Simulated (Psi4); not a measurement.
# C4H6 (Bicyclo[1.1.0]butane) at CCSD/cc-pVDZ

What is the energy change on altering one bond length of C4H6 (Bicyclo[1.1.0]butane) at CCSD/cc-pVDZ? 

The calculation is run with Psi4 1.11.

1 further run of the same task is left out (set aside as unsound or not needed).

## Step 1: Starting point

The species is C4H6 (10 atoms), meant as a singlet with charge 0. As SMILES, `C1C2CC12`. The shape is that of a PBE0-D4/def2-TZVP optimisation.

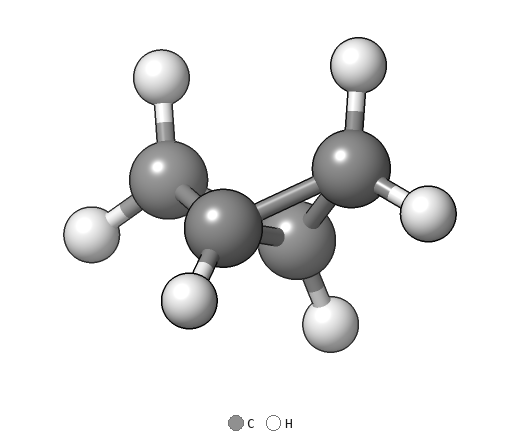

The structure, seen from a chosen angle (carbon grey, hydrogen white).

## Step 2: A single-point energy at CCSD/cc-pVDZ

run.py reads:

```python
import numpy as np
from ase.calculators.psi4 import Psi4
from ase import Atoms

mol = Atoms(['C', 'C', 'C', 'C', 'H', 'H', 'H', 'H', 'H', 'H'], positions=[
    [-0.500360, 0.926240, -0.506260],
    [-0.480080, -0.553570, -0.339790],
    [0.234320, -0.614330, 0.965540],
    [0.762290, 0.222750, -0.147350],
    [-0.581140, 1.306650, -1.520300],
    [-0.999060, 1.537560, 0.247130],
    [-0.700790, -1.335320, -1.047900],
    [-0.206710, -0.123920, 1.834450],
    [0.771970, -1.530770, 1.190450],
    [1.699560, 0.164700, -0.675970],
])
calc = Psi4(atoms=mol, method='ccsd', basis='cc-pVDZ', memory='2200MB', num_threads=1, charge=0, multiplicity=1, label='c4h6')
calc.psi4.set_options({'puream': True, 'e_convergence': 1e-09, 'd_convergence': 1e-08, 'scf_type': 'pk', 'num_frozen_docc': 4})
mol.calc = calc

print(f'energy: {mol.get_potential_energy():.6f} eV')
```

The run is started by

```sh
$ python run.py
```

c4h6.dat:

```text
[...]
  Running in c1 symmetry.
[...]
  Nuclear repulsion =  116.967317409874767
[...]
  Multiplicity = 1
[...]
  Nalpha       = 15
  Nbeta        = 15
[...]
    Number of basis functions: 86
[...]
   @RHF iter   1:  -154.79890427377944    8.66890e-02   4.17154e-03 ADIIS/DIIS
[...]
   @RHF iter  10:  -154.88355864293510   -1.03739e-11   5.41180e-09 DIIS
[...]
    Orbital Energies [Eh]
    ---------------------
    Doubly Occupied:
       1A    -11.243606     2A    -11.243542     3A    -11.238169
       4A    -11.237483     5A     -1.223004     6A     -0.930125
       7A     -0.785472     8A     -0.784467     9A     -0.693571
      10A     -0.588119    11A     -0.581169    12A     -0.512180
      13A     -0.458364    14A     -0.433775    15A     -0.355128
[...]
  @RHF Final Energy:  -154.88355864293510
   => Energetics <=
    Nuclear Repulsion Energy =            116.9673174098747666
    One-Electron Energy =                -439.0854002588590674
    Two-Electron Energy =                 167.2345242060491728
    Total Energy =                       -154.8835586429350997
[...]
 Multipole Moments:
 ------------------------------------------------------------------------------------
     Multipole            Electronic (a.u.)      Nuclear  (a.u.)        Total (a.u.)
 ------------------------------------------------------------------------------------
 L = 1.  Multiply by 2.5417464519 to convert [e a0] to [Debye]
 Dipole X            :          0.1600303           -0.0336571            0.1263732
 Dipole Y            :         -0.1875603            0.0393520           -0.1482083
 Dipole Z            :         -0.2762042            0.0579894           -0.2182148
 Magnitude           :                                                    0.2924954
[...]
      * MP2 total energy                      = -155.432944430981394
[...]
      * CCSD total energy                     = -155.471045319583368
```

The script printed:

```text
energy: -4230.582630 eV
```

Run time: 14 s. Hardware: 1 thread of Intel Xeon 6975P-C (Granite Rapids), shared host; peak memory 0.59 GiB.

## Step 3: The distorted shape

job.py reads:

```python
import psi4

psi4.set_memory(2200000000)
psi4.set_num_threads(1)
psi4.set_output_file('c4h6.out', False)

molecule = psi4.geometry("""
0 1
C
C 1 1.489282
C 2 1.489277 1 98.33979
C 2 1.477562 3 60.26038 1 48.61164
H 1 1.9549 2 116.96331 4 106.90453
H 1 1.090876 2 119.06865 4 -108.51662
H 2 1.07762 4 129.71318 3 -119.37528
H 3 1.090878 2 119.06915 7 -132.74394
H 3 1.086054 8 114.49021 2 -145.41238
H 4 1.077629 2 129.72603 7 -0.00017
units angstrom
symmetry c1
no_reorient
no_com
""")

psi4.set_options(dict(basis='cc-pVDZ', puream=True, e_convergence=1e-09, d_convergence=1e-08, scf_type='pk', num_frozen_docc=4))

e_tot, wfn = psi4.energy('ccsd', molecule=molecule, return_wfn=True)
print(f'ccsd energy: {e_tot:.10f} Eh')
```

The run is started by

```sh
$ python job.py
```

c4h6.out:

```text
[...]
  Running in c1 symmetry.
[...]
  Nuclear repulsion =  114.547083225924709
[...]
  Multiplicity = 1
[...]
  Nalpha       = 15
  Nbeta        = 15
[...]
    Number of basis functions: 86
[...]
   @RHF iter   1:  -154.61729186666275   -7.74151e-02   4.50398e-03 DIIS/ADIIS
[...]
   @RHF iter  12:  -154.73656233700996   -1.20224e-11   6.37597e-09 DIIS
[...]
    Orbital Energies [Eh]
    ---------------------
    Doubly Occupied:
       1A    -11.316471     2A    -11.261141     3A    -11.255873
       4A    -11.255151     5A     -1.241261     6A     -0.926423
       7A     -0.799289     8A     -0.790975     9A     -0.680077
      10A     -0.607113    11A     -0.576649    12A     -0.476480
      13A     -0.451237    14A     -0.397841    15A     -0.358397
[...]
  @RHF Final Energy:  -154.73656233700996
   => Energetics <=
    Nuclear Repulsion Energy =            114.5470832259247089
    One-Electron Energy =                -433.7785371922163904
    Two-Electron Energy =                 164.4948916292817103
    Total Energy =                       -154.7365623370099570
[...]
 Multipole Moments:
 ------------------------------------------------------------------------------------
     Multipole            Electronic (a.u.)      Nuclear  (a.u.)        Total (a.u.)
 ------------------------------------------------------------------------------------
 L = 1.  Multiply by 2.5417464519 to convert [e a0] to [Debye]
 Dipole X            :          0.1243404           -0.2081778           -0.0838374
 Dipole Y            :         -0.8858934            0.5484946           -0.3373988
 Dipole Z            :          0.8616276           -0.3610761            0.5005515
 Magnitude           :                                                    0.6094411
[...]
      * MP2 total energy                      = -155.300900211442553
[...]
      * CCSD total energy                     = -155.346317951908759
```

Standard output:

```text
ccsd energy: -155.3463179519 Eh
```

It took 15 s on 1 thread of Intel Xeon 6975P-C (Granite Rapids), shared host; peak memory 0.58 GiB.

## Step 4: What came out

At CCSD/cc-pVDZ, 4 core orbitals frozen:

```
                                                         quantity          value
                                        first shape: total energy  -155.47105 Eh
                 first shape: HOMO energy (Hartree–Fock orbitals)       -9.66 eV
                 first shape: LUMO energy (Hartree–Fock orbitals)        5.26 eV
               first shape: HOMO–LUMO gap (Hartree–Fock orbitals)       14.92 eV
         first shape: correlation energy (4 core orbitals frozen)     -587.5 mEh
                                       first shape: T1 diagnostic          0.007
                                    distorted shape: total energy  -155.34632 Eh
             distorted shape: HOMO energy (Hartree–Fock orbitals)       -9.75 eV
             distorted shape: LUMO energy (Hartree–Fock orbitals)        2.12 eV
           distorted shape: HOMO–LUMO gap (Hartree–Fock orbitals)       11.87 eV
     distorted shape: correlation energy (4 core orbitals frozen)     -609.8 mEh
                                   distorted shape: T1 diagnostic          0.014
energy change with the C1–H5 bond stretched from 1.086 to 1.955 Å       3.394 eV
```

What this shows: With the C1–H5 bond stretched from 1.086 to 1.955 Å the energy rises by 3.39 eV (327 kJ/mol). The first shape isn't relaxed at this level, so the change isn't measured from a minimum. A restricted reference can't describe the breaking bond well at this length.
